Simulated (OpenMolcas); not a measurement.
CH5InO2 (SMILES [CH3][In]([OH])[OH]): methods side by side

The species is CH5InO2 (9 atoms), meant as a singlet with charge 0. SMILES: `[CH3][In]([OH])[OH]`. The shape is that of a PBE0-D4/def2-TZVP optimisation. This is one conformer, not always the lowest.

```xyz
9

C    -0.0866    0.9202   -1.3662
In    0.1229   -0.3361    0.3378
O     1.4408   -1.8060    0.5009
O    -0.8986   -0.3129    2.0486
H    -1.1264    0.9292   -1.6928
H     0.2121    1.9363   -1.1077
H     0.5475    0.5489   -2.1698
H     1.3655   -2.2434    1.3531
H    -1.5771    0.3637    2.0961
```

Each level gives the energy change with the C1–H6 bond stretched from 1.090 to 1.962 Å (eV). The values are calculated.

| level | kind | program | value (eV) | CPU time (all runs) |
| --- | --- | --- | --- | --- |
| BLYP/def2-SVP (core potential) (restricted) | GGA | OpenMolcas | 3.11 | 2.6 min |
| PBE/def2-SVP (core potential) (restricted) | GGA | OpenMolcas | 3.22 | 2.7 min |
| M06-L/def2-SVP (core potential) (restricted) | meta-GGA | OpenMolcas | 3.47 | 2.8 min |
| r2SCAN/def2-SVP (core potential) (restricted) | meta-GGA | OpenMolcas | 3.40 | 3 min |
| B3LYP/def2-SVP (core potential) (restricted) | global hybrid | OpenMolcas | 3.37 | 1.8 min |
| BHLYP/def2-SVP (core potential) (restricted) | global hybrid | OpenMolcas | 3.68 | 91 s |
| PBE0/def2-SVP (core potential) (restricted) | global hybrid | OpenMolcas | 3.51 | 1.9 min |
| B2PLYP/def2-SVP (core potential) (restricted) | double hybrid | OpenMolcas | 3.45 | 85 s |

The first shape isn't each level's own minimum. The values span 3.11 to 3.68 eV. Times are those of the runs behind each value, whatever else they computed, on shared processors: orders of magnitude only.

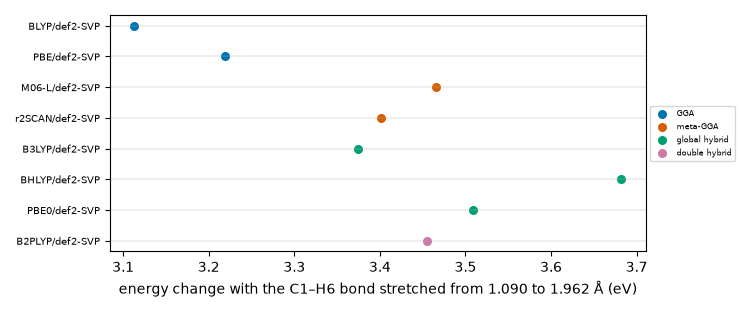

The values of the table, level by level.

Hardware for the timed runs behind this: one thread of AMD EPYC 7R43 (Zen 3). The hosts were shared with other jobs.
